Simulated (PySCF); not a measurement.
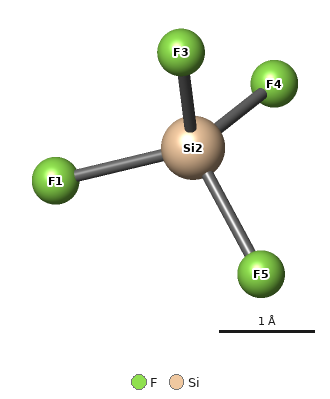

Fig. 1: The structure (ball-and-stick view, seen at a tilt; atoms are numbered from 1 in the order of the input). Bond lengths as drawn: F–Si 1.59 Å.

# SiF₄: one change and its effect

System: SiF₄, SMILES F[Si](F)(F)F.
Method of the first run: TDDFT PBE0/6-31G*, vertical, gas phase, core orbitals frozen in the response (PySCF 2.14.0).

The geometry comes from this level: PBE0-D3(BJ)/def2-SVP. Text and figures count atoms from 1; the logs count them from 0 in places.

**Input file, the first run**
```
{"job": {"kind": "uv", "xc": "PBE0", "basis": "6-31G*"}, "charge": 0, "multiplicity": 1}
F      1.565375    -0.278422     0.214232
Si     0.018192    -0.021451    -0.019130
F     -0.230652     1.529473    -0.236188
F     -0.798010    -0.515425     1.247494
F     -0.462805    -0.818956    -1.302897
```

The first line tells a small driver script what to run in PySCF; the rest is the geometry in Å.

Command:
```bash
OMP_NUM_THREADS=1 python <driver script> task.json out
```

Hardware: 1 CPU thread, shared host.

**Output (the first run)**
```
coarse grid: 5968 points
cycle   1  E = -688.4279705715  dE =  5.468e-01  |g| = 9.685e-01  |ddm| = 2.236e+00
cycle   2  E = -688.3038878050  dE =  1.241e-01  |g| = 1.329e+00  |ddm| = 1.386e+00
cycle   3  E = -688.5820886491  dE = -2.782e-01  |g| = 1.378e-02  |ddm| = 7.915e-01
cycle   4  E = -688.5821169038  dE = -2.825e-05  |g| = 3.348e-03  |ddm| = 9.568e-03
cycle   5  E = -688.5821190144  dE = -2.111e-06  |g| = 3.582e-04  |ddm| = 3.031e-03
final grid: 58344 points
cycle   6  E = -688.5895900750  dE = -1.064e-05  |g| = 1.988e-03  |ddm| = 7.435e-03
cycle   7  E = -688.5895896771  dE =  3.978e-07  |g| = 2.621e-03  |ddm| = 2.600e-03
cycle   8  E = -688.5895907338  dE = -1.057e-06  |g| = 5.512e-05  |ddm| = 1.431e-03
cycle   9  E = -688.5895907339  dE = -3.013e-11  |g| = 5.577e-05  |ddm| = 6.004e-05
cycle  10  E = -688.5895907343  dE = -4.661e-10  |g| = 1.019e-05  |ddm| = 3.448e-05
converged SCF energy = -688.5895907343

Static polarisability (au): isotropic 16.833, principal 16.823 16.838 16.838

Singlet excitations
state   eV       nm        f      main configurations
  1  10.9044    113.7   0.00000   H->L 0.95
  2  10.9052    113.7   0.00000   H-1->L 0.86, H-2->L 0.10
  3  10.9060    113.7   0.00000   H-2->L 0.87, H-1->L 0.10
  4  11.9922    103.4   0.00000   H-6->L 0.94
  5  11.9936    103.4   0.00002   H-7->L 0.94
  6  12.1422    102.1   0.17499   H-3->L 0.96
  7  12.1447    102.1   0.17519   H-4->L 0.95
  8  12.1461    102.1   0.17536   H-5->L 0.95
  9  13.2477     93.6   0.00000   H-2->L+1 0.29, H->L+3 0.25, H-1->L+2 0.20
 10  13.3662     92.8   0.00000   H-2->L+1 0.43, H->L+2 0.23, H->L+3 0.19

Triplet excitations (Tamm-Dancoff, eV): 10.5002 10.5006 10.5015 11.3308
```

The input of the second run differs as follows (lines with − go, lines with + come):
```diff
-"basis": "6-31G*"
+"basis": "def2-TZVPD"
```

Predict how the results change.

The total energy of the second run is 155.3 kcal/mol lower, which measures the change of settings and not a stability. The HOMO goes from −12.32 to −12.81 eV. The LUMO goes from 0.50 to −0.58 eV. The lowest excitation goes from 10.90 to 10.64 eV. The strongest computed line goes from 12.15 to 11.76 eV (the strongest in each run, whichever transition that is). Diffuse functions give room to the loosely bound empty orbitals, which lowers the LUMO. The SCF takes 11 iterations against 10. The basis functions go from 74 to 203.

**Output (the second run)**
```
coarse grid: 5968 points
cycle   1  E = -688.6882193708  dE =  5.130e-01  |g| = 9.552e-01  |ddm| = 2.074e+00
cycle   2  E = -688.5458842187  dE =  1.423e-01  |g| = 1.412e+00  |ddm| = 1.296e+00
cycle   3  E = -688.8236337197  dE = -2.777e-01  |g| = 2.263e-02  |ddm| = 7.695e-01
cycle   4  E = -688.8236888934  dE = -5.517e-05  |g| = 8.460e-03  |ddm| = 2.716e-02
cycle   5  E = -688.8236976223  dE = -8.729e-06  |g| = 5.128e-04  |ddm| = 5.055e-03
final grid: 58344 points
cycle   6  E = -688.8370210098  dE = -4.154e-05  |g| = 2.643e-03  |ddm| = 1.824e-02
cycle   7  E = -688.8370203767  dE =  6.331e-07  |g| = 3.297e-03  |ddm| = 2.485e-03
cycle   8  E = -688.8370218216  dE = -1.445e-06  |g| = 2.674e-04  |ddm| = 1.633e-03
cycle   9  E = -688.8370218301  dE = -8.452e-09  |g| = 9.619e-05  |ddm| = 1.287e-04
cycle  10  E = -688.8370218313  dE = -1.163e-09  |g| = 2.890e-05  |ddm| = 5.332e-05
cycle  11  E = -688.8370218314  dE = -1.140e-10  |g| = 2.115e-06  |ddm| = 1.134e-05
converged SCF energy = -688.8370218314

Static polarisability (au): isotropic 23.214, principal 23.205 23.218 23.218

Singlet excitations
state   eV       nm        f      main configurations
  1  10.6402    116.5   0.00000   H->L 0.96
  2  10.6412    116.5   0.00000   H-1->L 0.93
  3  10.6421    116.5   0.00000   H-2->L 0.93
  4  11.7534    105.5   0.18338   H-3->L 0.96
  5  11.7552    105.5   0.18348   H-4->L 0.96
  6  11.7562    105.5   0.18375   H-5->L 0.96
  7  11.7794    105.3   0.00015   H-6->L 0.92
  8  11.7806    105.2   0.00028   H-7->L 0.92
  9  12.7010     97.6   0.00000   H->L+3 0.27, H-2->L+1 0.25, H-1->L+2 0.22
 10  12.7734     97.1   0.00000   H->L+3 0.34, H-2->L+1 0.29, H-1->L+1 0.14

Triplet excitations (Tamm-Dancoff, eV): 10.3431 10.3440 10.3447 11.1787
```

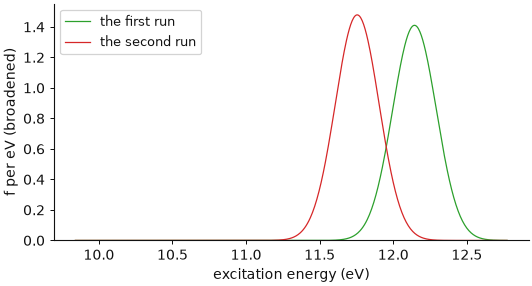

Fig. 2: Absorption of the two runs from their computed states, each broadened by a Gaussian of 0.35 eV full width; the range ends where the shorter list of states ends.

**The two runs side by side**

| quantity | the first run | the second run |
| --- | --- | --- |
| outcome | converged | converged |
| total energy (hartree) | −688.589591 | −688.837022 |
| HOMO (eV) | −12.32 | −12.81 |
| LUMO (eV) | 0.50 | −0.58 |
| dipole moment (D) | 0.01 | 0.01 |
| lowest excitation (eV) | 10.90 | 10.64 |
| SCF iterations | 10 | 11 |
| strongest computed line (eV) | 12.15 | 11.76 |
| basis functions | 74 | 203 |
| wall time (shared host) | 3.2 s | 15 s |

Hardware used for the timed runs behind this: one thread of Arm Neoverse V2. The machines were shared with other jobs.
